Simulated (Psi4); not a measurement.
Single-point calculation, with input and output: C2H4 (charge +1)

The run: single-point calculation of C2H4, charge +1, multiplicity 2, SMILES [CH2][CH2+]. Method and program: MP2/def2-TZVPP, UHF (Psi4 1.11).

The geometry was optimised with M06-2X/6-31G**.

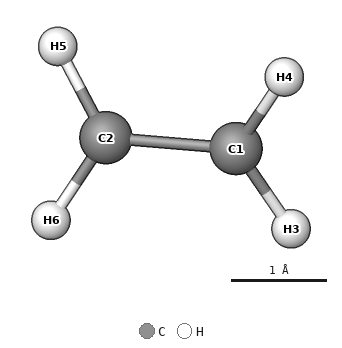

The structure as given in the input (ball-and-stick view, seen at a tilt; atoms are numbered from 1 in the order of the input). Bond lengths as drawn: C–C 1.41 Å and C–H 1.09 Å.

**Summary**

```tsv
quantity	value
outcome	converged
total energy	−78.014238 hartree
SCF energy	−77.741637 hartree
MP2 energy	−78.014238 hartree
correlation energy	−0.272600 hartree
basis functions	118
⟨S²⟩	0.758
hardware	1 thread of Intel Xeon @ 2.90GHz (Ice Lake), 16 GiB of memory available, shared host
wall time	2 s
peak memory	0.23 GiB
```

**The input (calc.inp)**
```
memory 1600 mb

molecule molecule1 {
  1 2
  C     -0.173492    -0.678017    -0.063187
  C      0.172984     0.678001     0.063313
  H     -1.030793    -1.085616     0.470692
  H      0.409334    -1.344622    -0.697285
  H      0.799870     1.164273    -0.682798
  H     -0.179435     1.265938     0.909635
  symmetry c1
}

set {
  basis def2-TZVPP
  reference uhf
  num_frozen_docc 2
}

e_tot, wfn = energy("mp2", return_wfn=True)
print_variables()
```

Launched with:
```bash
psi4 -n 1 calc.inp calc.out
```

**Log**
```
Psi4 1.11 release

    SCF Algorithm Type (re)set to DF.

   => Loading Basis Set <=

    Name: DEF2-TZVPP
    Role: ORBITAL
    Keyword: BASIS

         ---------------------------------------------------------
                                   SCF
                              UHF Reference
                        1 Threads,   1525 MiB Core
         ---------------------------------------------------------

  ==> Geometry <==

    Molecular point group: c1
    Full point group: C1

    Geometry (in Angstrom), charge = 1, multiplicity = 2:

       Center              X                  Y                   Z               Mass
    ------------   -----------------  -----------------  -----------------  -----------------
         C           -0.173237712372    -0.678009179768    -0.063249712372    12.000000000000
         C            0.173238287628     0.678008820232     0.063250287628    12.000000000000
         H           -1.030538712372    -1.085608179768     0.470629287628     1.007825032230
         H            0.409588287628    -1.344614179768    -0.697347712372     1.007825032230
         H            0.800124287628     1.164280820232    -0.682860712372     1.007825032230
         H           -0.179180712372     1.265945820232     0.909572287628     1.007825032230

  Running in c1 symmetry.

  Rotational constants: A =      4.77195  B =      0.91884  C =      0.77796 [cm^-1]
  Rotational constants: A = 143059.58426  B =  27545.99717  C =  23322.55744 [MHz]
  Nuclear repulsion =   32.381097101983933

  Charge       = 1
  Multiplicity = 2
  Electrons    = 15
  Nalpha       = 8
  Nbeta        = 7

  ==> Algorithm <==

  SCF Algorithm Type is DF.
  DIIS enabled.
  MOM disabled.
  Fractional occupation disabled.
  Guess Type is SAD.
  Energy threshold   = 1.00e-08
  Density threshold  = 1.00e-08
  Integral threshold = 1.00e-12

  ==> Primary Basis <==

  Basis Set: DEF2-TZVPP
    Blend: DEF2-TZVPP
    Number of shells: 46
    Number of basis functions: 118
    Number of Cartesian functions: 132
    Spherical Harmonics?: true
    Max angular momentum: 3

   => Loading Basis Set <=

    Name: (DEF2-TZVPP AUX)
    Role: JKFIT
    Keyword: DF_BASIS_SCF

  ==> Integral Setup <==

  DFHelper Memory: AOs need 0.026 GiB; user supplied 1.118 GiB.
  SCF_SUBTYPE=INCORE selected. In-core MEM_DF algorithm will be used.
  Using in-core AOs.

  ==> MemDFJK: Density-Fitted J/K Matrices <==

    J tasked:                   Yes
    K tasked:                   Yes
    wK tasked:                   No
    Memory [MiB]:              1144
    Algorithm:                 Core
    Schwarz Cutoff:           1E-12
    Mask sparsity (%):       0.0144
    Fitting Condition:        1E-10

   => Auxiliary Basis Set <=

  Basis Set: (DEF2-TZVPP AUX)
    Blend: DEF2-UNIVERSAL-JKFIT
    Number of shells: 74
    Number of basis functions: 222
    Number of Cartesian functions: 258
    Spherical Harmonics?: true
    Max angular momentum: 4

  Minimum eigenvalue in the overlap matrix is 2.8827018210E-04.
  Reciprocal condition number of the overlap matrix is 4.0183493901E-05.
    Using symmetric orthogonalization.

  ==> Pre-Iterations <==

  SCF Guess: Superposition of Atomic Densities via on-the-fly atomic UHF (no occupation information).

   -------------------------
    Irrep   Nso     Nmo
   -------------------------
     A        118     118
   -------------------------
    Total     118     118
   -------------------------

  ==> Iterations <==

                           Total Energy        Delta E     RMS |[F,P]|

   @DF-UHF iter SAD:   -77.18794004578461   -7.71879e+01   0.00000e+00
   @DF-UHF iter   1:   -77.67172705202496   -4.83787e-01   1.85929e-03 ADIIS/DIIS
   @DF-UHF iter   2:   -77.72582208129666   -5.40950e-02   6.28073e-04 ADIIS/DIIS
   @DF-UHF iter   3:   -77.73694401692524   -1.11219e-02   2.62579e-04 ADIIS/DIIS
   @DF-UHF iter   4:   -77.73999640880237   -3.05239e-03   1.54913e-04 ADIIS/DIIS
   @DF-UHF iter   5:   -77.74131021909619   -1.31381e-03   7.58278e-05 DIIS
   @DF-UHF iter   6:   -77.74161034827253   -3.00129e-04   2.51666e-05 DIIS
   @DF-UHF iter   7:   -77.74163520546755   -2.48572e-05   7.73186e-06 DIIS
   @DF-UHF iter   8:   -77.74163719660160   -1.99113e-06   1.78975e-06 DIIS
   @DF-UHF iter   9:   -77.74163728928355   -9.26819e-08   5.78751e-07 DIIS
   @DF-UHF iter  10:   -77.74163729814458   -8.86104e-09   2.13774e-07 DIIS
   @DF-UHF iter  11:   -77.74163729939308   -1.24849e-09   5.15280e-08 DIIS
   @DF-UHF iter  12:   -77.74163729946392   -7.08411e-11   8.58738e-09 DIIS
  Energy and wave function converged.

  ==> Post-Iterations <==

   @Spin Contamination Metric:   8.019202906E-03
   @S^2 Expected:                7.500000000E-01
   @S^2 Observed:                7.580192029E-01
   @S   Expected:                5.000000000E-01
   @S   Observed:                5.000000000E-01

    Orbital Energies [Eh]
    ---------------------

    Alpha Occupied:

       1A    -11.584827     2A    -11.583534     3A     -1.366590
       4A     -1.110345     5A     -0.948299     6A     -0.893506
       7A     -0.824539     8A     -0.718768

    Alpha Virtual:

       9A     -0.188763    10A     -0.045312    11A     -0.014594
      12A     -0.009208    13A      0.044627    14A      0.073366
      15A      0.085416    16A      0.097143    17A      0.100673
      18A      0.146966    19A      0.191374    20A      0.206070
      21A      0.340179    22A      0.347542    23A      0.356786
      24A      0.366915    25A      0.406275    26A      0.427578
      27A      0.486180    28A      0.523028    29A      0.622280
      30A      0.704175    31A      0.782043    32A      0.789217
      33A      0.817680    34A      0.869734    35A      0.877519
      36A      0.950020    37A      0.983882    38A      1.046344
      39A      1.083510    40A      1.121860    41A      1.129017
      42A      1.215539    43A      1.254332    44A      1.281524
      45A      1.296053    46A      1.344207    47A      1.420359
      48A      1.458941    49A      1.490807    50A      1.533743
      51A      1.547418    52A      1.593219    53A      1.855801
      54A      1.909846    55A      1.982132    56A      2.083140
      57A      2.410840    58A      2.482327    59A      2.647286
      60A      2.666713    61A      2.671958    62A      2.693554
      63A      2.727432    64A      2.758715    65A      2.794239
      66A      2.819736    67A      2.839127    68A      2.850572
      69A      2.917610    70A      3.032097    71A      3.107075
      72A      3.108183    73A      3.147613    74A      3.156602
      75A      3.193608    76A      3.235896    77A      3.354755
      78A      3.377244    79A      3.452920    80A      3.482116
      81A      3.612202    82A      3.643506    83A      3.666919
      84A      3.677461    85A      3.709142    86A      3.736094
      87A      3.825914    88A      3.862993    89A      3.921097
      90A      3.926235    91A      3.991328    92A      4.017810
      93A      4.046931    94A      4.130248    95A      4.134244
      96A      4.172631    97A      4.230757    98A      4.303810
      99A      4.531951   100A      4.567309   101A      4.570376
     102A      4.595795   103A      4.629347   104A      4.876318
     105A      4.955644   106A      4.973556   107A      5.039623
     108A      5.068964   109A      5.116179   110A      5.302192
     111A      5.392181   112A      5.480883   113A      5.481309
     114A      5.653924   115A      5.861640   116A      6.348554
     117A     23.772184   118A     24.082520

    Beta Occupied:

       1A    -11.575182     2A    -11.574168     3A     -1.295412
       4A     -1.081283     5A     -0.933499     6A     -0.880968
       7A     -0.818647

    Beta Virtual:

       8A     -0.267529     9A     -0.087328    10A     -0.040640
      11A     -0.006721    12A     -0.005752    13A      0.047807
      14A      0.086127    15A      0.099893    16A      0.101593
      17A      0.143820    18A      0.152681    19A      0.220119
      20A      0.236066    21A      0.344434    22A      0.362817
      23A      0.372834    24A      0.380069    25A      0.432196
      26A      0.442340    27A      0.498820    28A      0.538718
      29A      0.649726    30A      0.717697    31A      0.788931
      32A      0.805491    33A      0.820955    34A      0.883683
      35A      0.889621    36A      0.962501    37A      0.996058
      38A      1.053367    39A      1.099459    40A      1.135246
      41A      1.136146    42A      1.216983    43A      1.262440
      44A      1.287750    45A      1.309179    46A      1.356585
      47A      1.462528    48A      1.467892    49A      1.497099
      50A      1.539585    51A      1.563886    52A      1.627372
      53A      1.868771    54A      1.920779    55A      2.010708
      56A      2.091477    57A      2.443481    58A      2.485691
      59A      2.650365    60A      2.670303    61A      2.689757
      62A      2.706947    63A      2.730788    64A      2.763315
      65A      2.815662    66A      2.842472    67A      2.856229
      68A      2.874720    69A      2.929882    70A      3.033614
      71A      3.110557    72A      3.128307    73A      3.159664
      74A      3.173342    75A      3.206232    76A      3.250213
      77A      3.357594    78A      3.382083    79A      3.455570
      80A      3.492188    81A      3.620060    82A      3.649229
      83A      3.668184    84A      3.680868    85A      3.716225
      86A      3.739020    87A      3.829944    88A      3.866743
      89A      3.921236    90A      3.926826    91A      3.991645
      92A      4.022160    93A      4.051069    94A      4.130958
      95A      4.135854    96A      4.176383    97A      4.233765
      98A      4.314005    99A      4.537362   100A      4.574470
     101A      4.575873   102A      4.598822   103A      4.631917
     104A      4.885464   105A      4.964058   106A      4.976712
     107A      5.041498   108A      5.071009   109A      5.123751
     110A      5.304729   111A      5.394293   112A      5.482931
     113A      5.483452   114A      5.656880   115A      5.863677
     116A      6.351017   117A     23.778315   118A     24.088679

    Final Occupation by Irrep:
              A
    DOCC [     7 ]
    SOCC [     1 ]
    NA   [     8 ]
    NB   [     7 ]

  @DF-UHF Final Energy:   -77.74163729946392

   => Energetics <=

    Nuclear Repulsion Energy =             32.3810971019839329
    One-Electron Energy =                -163.0559014242847979
    Two-Electron Energy =                  52.9331670228369546
    Total Energy =                        -77.7416372994639175

  UHF NO Occupations:
  HONO-2 :    6  A 1.9988535
  HONO-1 :    7  A 1.9983318
  HONO-0 :    8  A 1.0000000
  LUNO+0 :    9  A 0.0016682
  LUNO+1 :   10  A 0.0011465
  LUNO+2 :   11  A 0.0007915
  LUNO+3 :   12  A 0.0002558

Computation Completed

Properties will be evaluated at   0.000000,   0.000000,   0.000000 [a0]

Properties computed using the SCF density matrix

 Multipole Moments:

 ------------------------------------------------------------------------------------
     Multipole            Electronic (a.u.)      Nuclear  (a.u.)        Total (a.u.)
 ------------------------------------------------------------------------------------

 L = 1.  Multiply by 2.5417464519 to convert [e a0] to [Debye]
 Dipole X            :          0.0000048           -0.0000064           -0.0000016
 Dipole Y            :         -0.0000029            0.0000040            0.0000011
 Dipole Z            :          0.0000050           -0.0000064           -0.0000014
 Magnitude           :                                                    0.0000024

 ------------------------------------------------------------------------------------

	total time  =          0 seconds =       0.00 minutes

  //>>>>>>>>>>>>>>>>>>>>>>>>>>>>>>>>>>>//
  //               DFMP2               //
  //<<<<<<<<<<<<<<<<<<<<<<<<<<<<<<<<<<<//

   => Loading Basis Set <=

    Name: (DEF2-TZVPP AUX)
    Role: RIFIT
    Keyword: DF_BASIS_MP2

	 --------------------------------------------------------
	                          DF-MP2
	      2nd-Order Density-Fitted Moller-Plesset Theory
	              UMP2 Wavefunction,   1 Threads

	 --------------------------------------------------------

	 --------------------------------------------------------
	                 NBF =   118, NAUX =   272
	 --------------------------------------------------------
	   CLASS    FOCC     OCC    AOCC    AVIR     VIR    FVIR
	   ALPHA       2       8       6     110     110       0
	    BETA       2       7       5     111     111       0
	 --------------------------------------------------------

	-----------------------------------------------------------
	 ==================> DF-MP2 Energies <====================
	-----------------------------------------------------------
	 Reference Energy          =     -77.7416372994639175 [Eh]
	 Singles Energy            =      -0.0000000000000000 [Eh]
	 Same-Spin Energy          =      -0.0533227512968844 [Eh]
	 Opposite-Spin Energy      =      -0.2192774884684336 [Eh]
	 Correlation Energy        =      -0.2726002397653181 [Eh]
	 Total Energy              =     -78.0142375392292422 [Eh]
	-----------------------------------------------------------
	 ================> DF-SCS-MP2 Energies <==================
	-----------------------------------------------------------
	 SCS Same-Spin Scale       =       0.3333333333333333 [-]
	 SCS Opposite-Spin Scale   =       1.2000000000000000 [-]
	 SCS Same-Spin Energy      =      -0.0177742504322948 [Eh]
	 SCS Opposite-Spin Energy  =      -0.2631329861621204 [Eh]
	 SCS Correlation Energy    =      -0.2809072365944152 [Eh]
	 SCS Total Energy          =     -78.0225445360583336 [Eh]
	-----------------------------------------------------------

	total time  =          1 seconds =       0.02 minutes

  Variable Map:
  ----------------------------------------------------------------------------
  "CURRENT CORRELATION ENERGY"           =>      -0.272600239765
  "CURRENT ENERGY"                       =>     -78.014237539229
  "CURRENT REFERENCE ENERGY"             =>     -77.741637299464
  "CUSTOM SCS-MP2 CORRELATION ENERGY"    =>      -0.280907236594
  "CUSTOM SCS-MP2 TOTAL ENERGY"          =>     -78.022544536058
  "DD SOLVATION ENERGY"                  =>       0.000000000000
  "HF KINETIC ENERGY"                    =>      77.626174275393
  "HF POTENTIAL ENERGY"                  =>    -155.367811574857
  "HF TOTAL ENERGY"                      =>     -77.741637299464
  "HF VIRIAL RATIO"                      =>       2.001487423864
  "MP2 CORRELATION ENERGY"               =>      -0.272600239765
  "MP2 DOUBLES ENERGY"                   =>      -0.272600239765
  "MP2 OPPOSITE-SPIN CORRELATION ENERGY" =>      -0.219277488468
  "MP2 SAME-SPIN CORRELATION ENERGY"     =>      -0.053322751297
  "MP2 SINGLES ENERGY"                   =>      -0.000000000000
  "MP2 TOTAL ENERGY"                     =>     -78.014237539229
  "NUCLEAR REPULSION ENERGY"             =>      32.381097101984
  "ONE-ELECTRON ENERGY"                  =>    -163.055901424285
  "PCM POLARIZATION ENERGY"              =>       0.000000000000
  "PE ENERGY"                            =>       0.000000000000
  "SCF ITERATION ENERGY"                 =>     -77.741637299464
  "SCF ITERATIONS"                       =>      12.000000000000
  "SCF TOTAL ENERGY"                     =>     -77.741637299464
  "SCS-MP2 CORRELATION ENERGY"           =>      -0.280907236594
  "SCS-MP2 TOTAL ENERGY"                 =>     -78.022544536058
  "TWO-ELECTRON ENERGY"                  =>      52.933167022837

  Array Variable Map:
  ----------------------------------------------------------------------------
  "CURRENT DIPOLE"                       =>      -0.000001589098 ... -0.000001409966 1 by 3
  "SCF DIPOLE"                           =>      -0.000001589098 ... -0.000001409966 1 by 3
  "SCF TOTAL ENERGIES"                   =>     -77.187940045785 ... -77.741637299464 1 by 13

    Psi4 run time: 0:00:01.11
```
